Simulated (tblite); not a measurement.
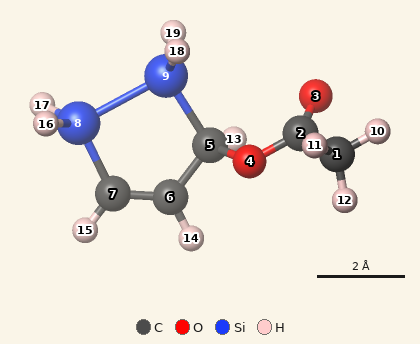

Fig. 1: The structure as given in the input (ball-and-stick view, seen at a tilt; atoms are numbered from 1 in the order of the input). Bond lengths as drawn: C–C 1.34 to 1.53 Å, C–H 1.08 to 1.10 Å, C–O 1.21 to 1.44 Å, C–Si 1.85 to 1.93 Å, H–Si 1.49 to 1.50 Å and Si–Si 2.32 Å.

**C5H10O2Si2: geometry relaxation (part 1 of 3)**

C5H10O2Si2, computed with GFN2-xTB geometry optimisation, gas phase (tblite 0.8.0).

It belongs to a series of runs on one base structure; here: H on C replaced by OCOCH3.

Output:
```
step      E/eV     max force
  0    -744.21608    1.402
  1    -744.29327    0.675
  2    -744.32882    0.853
  3    -744.34901    0.425
  4    -744.36924    0.410
  5    -744.38205    0.442
  6    -744.39513    0.295
  7    -744.41090    0.309
  8    -744.42090    0.260
  9    -744.42898    0.223
 10    -744.43440    0.213
 11    -744.43877    0.142
 12    -744.44161    0.132
 13    -744.44330    0.089
 14    -744.44449    0.089
 15    -744.44558    0.077
 16    -744.44654    0.092
 17    -744.44729    0.072
 18    -744.44788    0.068
 19    -744.44841    0.060
 20    -744.44889    0.055
 21    -744.44936    0.052
 22    -744.44990    0.059
 23    -744.45057    0.076
 24    -744.45132    0.078
 25    -744.45205    0.071
 26    -744.45273    0.072
 27    -744.45345    0.074
 28    -744.45436    0.083
 29    -744.45563    0.110
 30    -744.45736    0.114
 31    -744.45969    0.138
 32    -744.46289    0.220
 33    -744.46744    0.304
 34    -744.47396    0.343
 35    -744.48263    0.333
 36    -744.49203    0.209
 37    -744.44328    2.021
 38    -744.50012    0.250
 39    -744.50287    0.132
 40    -744.50798    0.367
 41    -744.51017    0.195
 42    -744.51451    0.109
 43    -744.51663    0.105
 44    -744.51870    0.097
 45    -744.52055    0.122
 46    -744.52326    0.116
 47    -744.52523    0.094
 48    -744.52656    0.095
 49    -744.52767    0.077
 50    -744.52877    0.077
 51    -744.52957    0.076
 52    -744.53012    0.060
 53    -744.53069    0.065
 54    -744.53152    0.077
 55    -744.53252    0.092
 56    -744.53345    0.111
 57    -744.53423    0.078
 58    -744.53513    0.096
 59    -744.53646    0.115
 60    -744.53810    0.128
 61    -744.53939    0.081
 62    -744.54006    0.056
 63    -744.54055    0.061
 64    -744.54107    0.061
 65    -744.54182    0.076
 66    -744.54239    0.069
 67    -744.54288    0.058
 68    -744.54335    0.051
 69    -744.54390    0.054
 70    -744.54450    0.081
 71    -744.54508    0.103
 72    -744.54557    0.101
 73    -744.54600    0.076
 74    -744.54641    0.050
 75    -744.54683    0.052
 76    -744.54726    0.056
 77    -744.54767    0.064
 78    -744.54804    0.046
 79    -744.54840    0.066
 80    -744.54875    0.057
 81    -744.54920    0.076
 82    -744.54989    0.079
 83    -744.55065    0.055
 84    -744.55137    0.054
 85    -744.55200    0.058
 86    -744.55255    0.055
 87    -744.55309    0.047
 88    -744.55362    0.039
 89    -744.55407    0.049
 90    -744.55445    0.053
 91    -744.55486    0.065
 92    -744.55542    0.066
 93    -744.55616    0.058
 94    -744.55688    0.060
 95    -744.55734    0.115
 96    -744.55777    0.057
 97    -744.55824    0.053
 98    -744.55973    0.061
 99    -744.56043    0.061
100    -744.56130    0.060
101    -744.56172    0.046
102    -744.56213    0.045
103    -744.56256    0.046
104    -744.56293    0.035
105    -744.56320    0.048
106    -744.56343    0.032
107    -744.56363    0.047
108    -744.56382    0.026
109    -744.56394    0.018
110    -744.56399    0.013
111    -744.56403    0.020
112    -744.56407    0.016
113    -744.56411    0.010
114    -744.56413    0.010
115    -744.56415    0.009
```

Trajectory as extended XYZ (Å, eV, eV/Å), 26 of the 116 frames kept, from step=0 to step=115:
```
19
Properties=species:S:1:pos:R:3:forces:R:3 step=0 energy=-744.21608
C     3.4030   -0.2763    0.3652   -0.1160   0.1190   0.0770
C     2.1627    0.5431    0.0756   -0.1730   0.0110   0.1230
O     2.1311    1.7559    0.1256   -0.4560  -1.0580  -0.1770
O     1.1226   -0.2753   -0.2176    0.5440   1.2660   0.2560
C    -0.1330    0.3722   -0.4999   -0.4610  -0.5220  -0.6820
C    -0.9276   -0.6166   -1.3577   -0.4020  -0.0300   0.2390
C    -2.1625   -1.0280   -1.0464    0.5550   0.0360  -0.3180
Si   -2.9794   -0.3861    0.4894   -0.2630   0.4490   0.9800
Si   -1.1585    0.9393    1.0389   -0.3400   0.0740   0.4970
H     4.2247    0.3957    0.5954    0.0060   0.0160  -0.0320
H     3.2189   -0.9200    1.2298    0.0070   0.0060  -0.2850
H     3.6502   -0.8722   -0.5110   -0.0290  -0.0960   0.1440
H     0.0472    1.2602   -1.1206    0.2530  -0.0340  -0.0240
H    -0.4346   -0.9893   -2.2582    0.0560   0.1680   0.3070
H    -2.7190   -1.7265   -1.6508    0.3020  -0.0600  -0.3440
H    -3.2421   -1.4833    1.4718   -0.1480   0.2940  -0.4230
H    -4.2064    0.3900    0.1535    0.2040  -0.4030   0.1040
H    -0.5162    0.5262    2.3187    0.0300   0.2910  -0.4640
H    -1.4909    2.4004    0.9973    0.4320  -0.5260   0.0230
19
Properties=species:S:1:pos:R:3:forces:R:3 step=5 energy=-744.38205
C     3.4003   -0.2705    0.3663   -0.1980   0.0790  -0.0180
C     2.1519    0.5431    0.0859   -0.1970  -0.3890  -0.0740
O     2.0923    1.7427    0.1169   -0.0840   0.2000   0.0200
O     1.1127   -0.2469   -0.2066    0.1180   0.0910   0.1440
C    -0.1595    0.3730   -0.5174    0.0630  -0.0910   0.0050
C    -0.9402   -0.6199   -1.3452    0.0040   0.1490   0.0940
C    -2.1685   -1.0256   -1.0319    0.1700  -0.0170  -0.1530
Si   -2.9771   -0.3572    0.5355   -0.1260  -0.1780  -0.1530
Si   -1.1745    0.9293    1.0502    0.2350   0.0180  -0.0520
H     4.2237    0.4003    0.5916   -0.0220   0.0110  -0.0080
H     3.2178   -0.9299    1.2107   -0.0160  -0.0070   0.0080
H     3.6463   -0.8837   -0.4963   -0.0290   0.0050  -0.0250
H     0.0656    1.2556   -1.1298   -0.0090   0.0220  -0.0580
H    -0.4224   -0.9776   -2.2332   -0.0460   0.0050   0.1380
H    -2.6745   -1.7245   -1.6861    0.0640   0.0260   0.0180
H    -3.2727   -1.4670    1.4378   -0.1750  -0.0900   0.0320
H    -4.2022    0.3476    0.1661   -0.1580  -0.0450   0.0320
H    -0.4934    0.5588    2.2831    0.2310   0.0560   0.0420
H    -1.4353    2.3615    1.0014    0.1760   0.1550   0.0080
19
Properties=species:S:1:pos:R:3:forces:R:3 step=9 energy=-744.42898
C     3.3764   -0.2624    0.3635    0.0660  -0.0650   0.0180
C     2.1232    0.5386    0.0883    0.1030   0.0900   0.0820
O     2.0515    1.7426    0.1147    0.0080  -0.1010  -0.0040
O     1.0958   -0.2541   -0.1825   -0.0010  -0.0680  -0.0580
C    -0.1553    0.3809   -0.5161   -0.0260   0.0400   0.0480
C    -0.9368   -0.6003   -1.3282    0.0270  -0.0940  -0.0950
C    -2.1591   -1.0242   -1.0354   -0.0220   0.0310  -0.0040
Si   -2.9867   -0.3723    0.5268    0.0080   0.0370   0.0590
Si   -1.1484    0.9251    1.0465   -0.1590   0.0660   0.1420
H     4.2061    0.4042    0.5852   -0.0910   0.0250  -0.0010
H     3.2107   -0.9353    1.2018   -0.0670   0.0660   0.0550
H     3.6329   -0.8847   -0.4914   -0.0850   0.0820  -0.0800
H     0.0753    1.2523   -1.1451    0.0460  -0.0010   0.0380
H    -0.4161   -0.9724   -2.1982    0.1120  -0.0600  -0.1590
H    -2.6312   -1.7213   -1.7102   -0.0670  -0.0650   0.0100
H    -3.3350   -1.4800    1.4231   -0.0360  -0.0380  -0.0150
H    -4.2381    0.3094    0.1812   -0.0270  -0.0010  -0.0010
H    -0.4202    0.5924    2.2694    0.1310  -0.0170  -0.0260
H    -1.3547    2.3707    1.0056    0.0770   0.0750  -0.0090
19
Properties=species:S:1:pos:R:3:forces:R:3 step=14 energy=-744.44449
C     3.3707   -0.2644    0.3660   -0.0330   0.0230   0.0040
C     2.1176    0.5350    0.0961   -0.0030   0.0260   0.0020
O     2.0440    1.7378    0.1179   -0.0010  -0.0160   0.0250
O     1.0915   -0.2605   -0.1802   -0.0230   0.0190   0.0270
C    -0.1607    0.3794   -0.5114    0.0050  -0.0390  -0.0410
C    -0.9304   -0.6069   -1.3376   -0.0190   0.0060  -0.0020
C    -2.1573   -1.0217   -1.0414    0.0410  -0.0060  -0.0070
Si   -2.9899   -0.3738    0.5293    0.0200  -0.0100  -0.0320
Si   -1.1564    0.9331    1.0625    0.0670  -0.0010  -0.0590
H     4.1913    0.4127    0.5851   -0.0210  -0.0190   0.0020
H     3.1975   -0.9285    1.2102    0.0150   0.0090  -0.0270
H     3.6123   -0.8717   -0.5047   -0.0250   0.0250   0.0410
H     0.0856    1.2504   -1.1374   -0.0270  -0.0160   0.0620
H    -0.3975   -0.9791   -2.2086   -0.0330   0.0100   0.0420
H    -2.6308   -1.7282   -1.7088   -0.0560  -0.0080   0.0420
H    -3.3602   -1.4901    1.4128    0.0270   0.0050  -0.0360
H    -4.2517    0.2965    0.1864    0.0270   0.0130  -0.0060
H    -0.3720    0.6004    2.2563    0.0190  -0.0090  -0.0510
H    -1.3133    2.3888    1.0067    0.0230  -0.0120   0.0130
19
Properties=species:S:1:pos:R:3:forces:R:3 step=18 energy=-744.44788
C     3.3635   -0.2603    0.3684    0.0090  -0.0040   0.0090
C     2.1119    0.5369    0.1000   -0.0100   0.0030   0.0330
O     2.0410    1.7394    0.1246   -0.0620   0.0280   0.0020
O     1.0875   -0.2612   -0.1753    0.0270  -0.0100  -0.0020
C    -0.1631    0.3726   -0.5132    0.0190   0.0250   0.0140
C    -0.9314   -0.6097   -1.3417    0.0040  -0.0050   0.0080
C    -2.1562   -1.0245   -1.0423   -0.0300  -0.0120   0.0060
Si   -2.9845   -0.3723    0.5258    0.0040   0.0220   0.0170
Si   -1.1488    0.9341    1.0558   -0.0170  -0.0070   0.0220
H     4.1850    0.4142    0.5865    0.0040   0.0150   0.0060
H     3.1953   -0.9266    1.2099   -0.0060  -0.0180   0.0140
H     3.6008   -0.8645   -0.5033    0.0050  -0.0180  -0.0100
H     0.0841    1.2496   -1.1247   -0.0060   0.0270  -0.0590
H    -0.3961   -0.9812   -2.2087   -0.0120  -0.0230  -0.0240
H    -2.6427   -1.7318   -1.6986   -0.0090  -0.0120  -0.0050
H    -3.3596   -1.4918    1.4005    0.0290  -0.0130  -0.0040
H    -4.2472    0.2961    0.1861    0.0160   0.0310  -0.0150
H    -0.3533    0.5997    2.2395    0.0240  -0.0240  -0.0090
H    -1.2958    2.3907    1.0098    0.0110  -0.0060  -0.0020
19
Properties=species:S:1:pos:R:3:forces:R:3 step=23 energy=-744.45057
C     3.3593   -0.2559    0.3742   -0.0160   0.0140   0.0000
C     2.1035    0.5419    0.1106    0.0170   0.0080  -0.0180
O     2.0189    1.7444    0.1357    0.0260  -0.0550   0.0450
O     1.0869   -0.2611   -0.1753   -0.0300   0.0050  -0.0400
C    -0.1633    0.3725   -0.5183   -0.0250  -0.0100  -0.0370
C    -0.9333   -0.6153   -1.3427   -0.0180   0.0020  -0.0160
C    -2.1595   -1.0274   -1.0406    0.0240   0.0220   0.0040
Si   -2.9801   -0.3661    0.5270   -0.0020  -0.0140  -0.0020
Si   -1.1427    0.9328    1.0559    0.0370   0.0100  -0.0120
H     4.1827    0.4190    0.5908   -0.0310  -0.0270   0.0040
H     3.1926   -0.9292    1.2131    0.0060   0.0490  -0.0210
H     3.5922   -0.8612   -0.5010   -0.0090   0.0490   0.0420
H     0.0806    1.2510   -1.1338   -0.0020  -0.0600  -0.0110
H    -0.4032   -0.9899   -2.2129   -0.0090  -0.0050   0.0170
H    -2.6532   -1.7368   -1.6904    0.0290   0.0100  -0.0030
H    -3.3462   -1.4970    1.3899   -0.0020   0.0030   0.0200
H    -4.2361    0.3100    0.1802   -0.0020   0.0220   0.0060
H    -0.3298    0.5875    2.2242    0.0070  -0.0200   0.0130
H    -1.2791    2.3902    1.0124    0.0010  -0.0020   0.0090
19
Properties=species:S:1:pos:R:3:forces:R:3 step=28 energy=-744.45436
C     3.3464   -0.2444    0.3830    0.0180  -0.0190   0.0020
C     2.0887    0.5435    0.1204   -0.0290  -0.0220   0.0030
O     1.9932    1.7432    0.1734   -0.0300   0.0470   0.0340
O     1.0829   -0.2630   -0.1957    0.0510  -0.0030  -0.0380
C    -0.1682    0.3687   -0.5354    0.0360  -0.0150  -0.0080
C    -0.9407   -0.6214   -1.3498    0.0120  -0.0110   0.0070
C    -2.1645   -1.0268   -1.0374   -0.0280  -0.0210  -0.0180
Si   -2.9734   -0.3581    0.5315    0.0160   0.0110   0.0020
Si   -1.1214    0.9311    1.0531    0.0010  -0.0250  -0.0210
H     4.1708    0.4243    0.6015    0.0100   0.0770   0.0160
H     3.1869   -0.9181    1.2189   -0.0320  -0.0320   0.0590
H     3.5794   -0.8436   -0.4913    0.0240  -0.0490  -0.0630
H     0.0749    1.2359   -1.1624   -0.0020   0.0440  -0.0180
H    -0.4154   -1.0074   -2.2168    0.0080   0.0020  -0.0070
H    -2.6560   -1.7413   -1.6818   -0.0250  -0.0100  -0.0080
H    -3.3290   -1.5016    1.3844   -0.0360   0.0490   0.0150
H    -4.2182    0.3391    0.1765    0.0160  -0.0250   0.0460
H    -0.2932    0.5603    2.2060   -0.0250   0.0060  -0.0180
H    -1.2531    2.3889    1.0207    0.0110  -0.0070   0.0150
19
Properties=species:S:1:pos:R:3:forces:R:3 step=32 energy=-744.46289
C     3.3249   -0.2266    0.4020    0.0440   0.0420   0.0280
C     2.0579    0.5468    0.1463    0.0410   0.0780  -0.0460
O     1.9240    1.7391    0.2820   -0.0940  -0.1970   0.0290
O     1.0992   -0.2682   -0.2702   -0.0420   0.1200  -0.0460
C    -0.1609    0.3556   -0.5826   -0.0740   0.0340  -0.0720
C    -0.9581   -0.6389   -1.3668    0.0480  -0.0990   0.0010
C    -2.1828   -1.0320   -1.0381    0.0950   0.0100  -0.0120
Si   -2.9457   -0.3351    0.5445   -0.0190  -0.0820  -0.1080
Si   -1.0676    0.9187    1.0308    0.0180   0.0240  -0.0190
H     4.1311    0.4624    0.6311    0.0420  -0.0070  -0.0110
H     3.1617   -0.8928    1.2478    0.0440  -0.0290  -0.0890
H     3.5631   -0.8161   -0.4829    0.0240  -0.0040   0.1430
H     0.0581    1.2144   -1.2341    0.0030   0.0220   0.0740
H    -0.4377   -1.0461   -2.2265   -0.0140  -0.0080  -0.0520
H    -2.6740   -1.7584   -1.6716   -0.0550   0.0440   0.0550
H    -3.3148   -1.4818    1.3849   -0.0490   0.0510   0.0520
H    -4.1721    0.3913    0.1971   -0.0430  -0.0050   0.0540
H    -0.2282    0.5021    2.1557    0.0090  -0.0130   0.0370
H    -1.1882    2.3751    1.0497    0.0230   0.0180  -0.0170
19
Properties=species:S:1:pos:R:3:forces:R:3 step=37 energy=-744.44328
C     3.2739   -0.1441    0.4721   -0.1580   0.1140  -0.0370
C     1.9689    0.5491    0.2036   -0.7210   0.7010   0.0560
O     1.6464    1.6498    0.6570    0.2710  -1.8080  -0.8620
O     1.1689   -0.2201   -0.5584    0.4890   0.9510   0.7770
C    -0.1507    0.3271   -0.7603    0.1080  -0.1270   0.0610
C    -0.9777   -0.7289   -1.4338   -0.0490   0.1800  -0.1110
C    -2.2063   -1.0575   -1.0488    0.0260   0.0150   0.0690
Si   -2.8617   -0.2869    0.5458    0.0280   0.1850   0.1280
Si   -0.8933    0.8816    0.9497   -0.0320  -0.0600   0.0860
H     4.0339    0.5866    0.7249    0.0630  -0.0600   0.0310
H     3.1105   -0.8247    1.3042    0.0760   0.0380   0.1300
H     3.5533   -0.7433   -0.3854    0.1130   0.0150  -0.1190
H    -0.0109    1.1769   -1.4457   -0.1940   0.0070   0.0670
H    -0.5115   -1.1836   -2.3004    0.0400  -0.0260  -0.0230
H    -2.7638   -1.7907   -1.6184    0.0800   0.0280   0.0370
H    -3.3056   -1.3692    1.4372    0.0050   0.0130  -0.0290
H    -4.0470    0.5521    0.3075    0.0090  -0.0870  -0.0580
H    -0.0546    0.3052    2.0187   -0.1930  -0.0040  -0.0820
H    -0.9824    2.3299    1.1296    0.0390  -0.0750  -0.1220
19
Properties=species:S:1:pos:R:3:forces:R:3 step=41 energy=-744.51017
C     3.2872   -0.1585    0.4551    0.0570  -0.0390   0.0060
C     1.9838    0.5423    0.1864    0.0080   0.0410   0.0360
O     1.6878    1.6461    0.5869   -0.0310  -0.1870  -0.0470
O     1.1644   -0.2225   -0.5114   -0.0240   0.0510   0.0130
C    -0.1482    0.3311   -0.7247   -0.0470  -0.0170  -0.0290
C    -0.9719   -0.7040   -1.4317   -0.0160  -0.0140   0.0380
C    -2.1944   -1.0518   -1.0418    0.0110   0.0460   0.0110
Si   -2.8775   -0.2888    0.5518   -0.0210  -0.0190  -0.0300
Si   -0.9318    0.8849    0.9656    0.0520   0.0210  -0.0310
H     4.0617    0.5577    0.7081   -0.0030   0.0210   0.0000
H     3.1333   -0.8339    1.2952    0.0200   0.0310   0.0540
H     3.5764   -0.7602   -0.4006    0.0230   0.0300  -0.0630
H    -0.0161    1.1933   -1.3963   -0.0620   0.0080   0.0740
H    -0.4926   -1.1584   -2.2951   -0.0330   0.0550   0.0380
H    -2.7438   -1.7791   -1.6269    0.0450   0.0280   0.0560
H    -3.3163   -1.3777    1.4375    0.0200   0.0100  -0.0170
H    -4.0800    0.5117    0.2905   -0.0190  -0.0230  -0.0560
H    -0.1101    0.3426    2.0497   -0.0270  -0.0470   0.0320
H    -1.0217    2.3347    1.1008    0.0450   0.0030  -0.0860
19
Properties=species:S:1:pos:R:3:forces:R:3 step=46 energy=-744.52326
C     3.2951   -0.1527    0.4599   -0.0480   0.0420  -0.0210
C     1.9747    0.5185    0.1896   -0.0830   0.0550  -0.0190
O     1.6341    1.5888    0.6453    0.0620  -0.0960   0.0210
O     1.1779   -0.2149   -0.5659    0.0510   0.0830   0.0390
C    -0.1487    0.3247   -0.7409    0.0470  -0.0140   0.0370
C    -0.9752   -0.7091   -1.4353   -0.0190   0.0380   0.0090
C    -2.1957   -1.0421   -1.0324   -0.0140  -0.0540  -0.0050
Si   -2.8713   -0.2698    0.5540    0.0090   0.0370   0.0390
Si   -0.9030    0.8798    0.9546   -0.0390  -0.0170   0.0680
H     4.0549    0.5769    0.7173   -0.0140   0.0960  -0.0280
H     3.1534   -0.8112    1.3151    0.0140  -0.0660  -0.0230
H     3.6030   -0.7404   -0.3981    0.0000  -0.0530  -0.0090
H    -0.0628    1.2059   -1.3919    0.0720  -0.0150  -0.0240
H    -0.5094   -1.1595   -2.3056   -0.0050  -0.0090   0.0120
H    -2.7452   -1.7771   -1.6014   -0.0430  -0.0310  -0.0260
H    -3.3116   -1.3513    1.4478    0.0150  -0.0020  -0.0150
H    -4.0805    0.5151    0.2790   -0.0080  -0.0020  -0.0510
H    -0.1235    0.2966    2.0495   -0.0320  -0.0120   0.0220
H    -0.9762    2.3310    1.0582    0.0340   0.0210  -0.0280
19
Properties=species:S:1:pos:R:3:forces:R:3 step=51 energy=-744.52957
C     3.2973   -0.1474    0.4556    0.0220  -0.0140  -0.0190
C     1.9704    0.5107    0.1923    0.0320  -0.0280   0.0410
O     1.6233    1.5620    0.6833   -0.0230   0.0440   0.0570
O     1.1855   -0.2048   -0.5843   -0.0320  -0.0540   0.0240
C    -0.1474    0.3242   -0.7383   -0.0190   0.0100  -0.0190
C    -0.9819   -0.7059   -1.4307    0.0140  -0.0350  -0.0010
C    -2.1996   -1.0472   -1.0252    0.0030   0.0180   0.0090
Si   -2.8711   -0.2575    0.5567   -0.0120  -0.0150  -0.0230
Si   -0.8970    0.8789    0.9626    0.0080   0.0150  -0.0290
H     4.0400    0.6049    0.7078   -0.0160  -0.0320  -0.0290
H     3.1687   -0.8132    1.3099    0.0240   0.0320  -0.0270
H     3.6120   -0.7408   -0.3975    0.0010   0.0290  -0.0160
H    -0.0611    1.2045   -1.3915   -0.0010   0.0060  -0.0050
H    -0.5195   -1.1572   -2.3018    0.0150  -0.0100  -0.0130
H    -2.7525   -1.7811   -1.5959    0.0070   0.0190   0.0160
H    -3.3046   -1.3430    1.4483   -0.0110   0.0080   0.0090
H    -4.0837    0.5138    0.2547    0.0070  -0.0030  -0.0160
H    -0.1409    0.2741    2.0628   -0.0280   0.0190   0.0130
H    -0.9477    2.3344    1.0302    0.0110  -0.0070   0.0280
19
Properties=species:S:1:pos:R:3:forces:R:3 step=55 energy=-744.53252
C     3.3034   -0.1499    0.4429   -0.0280   0.0400   0.0100
C     1.9710    0.5045    0.2020   -0.0720  -0.0200  -0.0030
O     1.6255    1.5529    0.7029    0.0070  -0.0620  -0.0050
O     1.1794   -0.2121   -0.5694    0.0280   0.0200   0.0150
C    -0.1498    0.3236   -0.7332    0.0410  -0.0130   0.0230
C    -0.9794   -0.7064   -1.4310    0.0200   0.0030   0.0310
C    -2.1954   -1.0468   -1.0213   -0.0120  -0.0050  -0.0450
Si   -2.8774   -0.2574    0.5530    0.0180   0.0310   0.0270
Si   -0.9025    0.8835    0.9627   -0.0400  -0.0090   0.0190
H     4.0362    0.6096    0.6896    0.0870   0.0270  -0.0090
H     3.1873   -0.8113    1.2995    0.0290  -0.0390   0.0170
H     3.6189   -0.7385   -0.4121   -0.0310   0.0190  -0.0340
H    -0.0558    1.2059   -1.3820    0.0100  -0.0020  -0.0310
H    -0.5126   -1.1560   -2.3015   -0.0150  -0.0030   0.0090
H    -2.7519   -1.7760   -1.5913   -0.0130  -0.0400  -0.0220
H    -3.3119   -1.3387    1.4505   -0.0050   0.0120  -0.0030
H    -4.0930    0.5020    0.2351    0.0030   0.0080  -0.0110
H    -0.1666    0.2812    2.0794   -0.0160   0.0240  -0.0180
H    -0.9353    2.3390    1.0231   -0.0110   0.0080   0.0290
```

Cost: the GFN2-xTB geometry optimisation behind this (19 atoms in its input) took 0.95 s on one thread of Arm Neoverse V2, with a peak memory of 0.18 GiB. The host was shared with other jobs, which can slow a run.
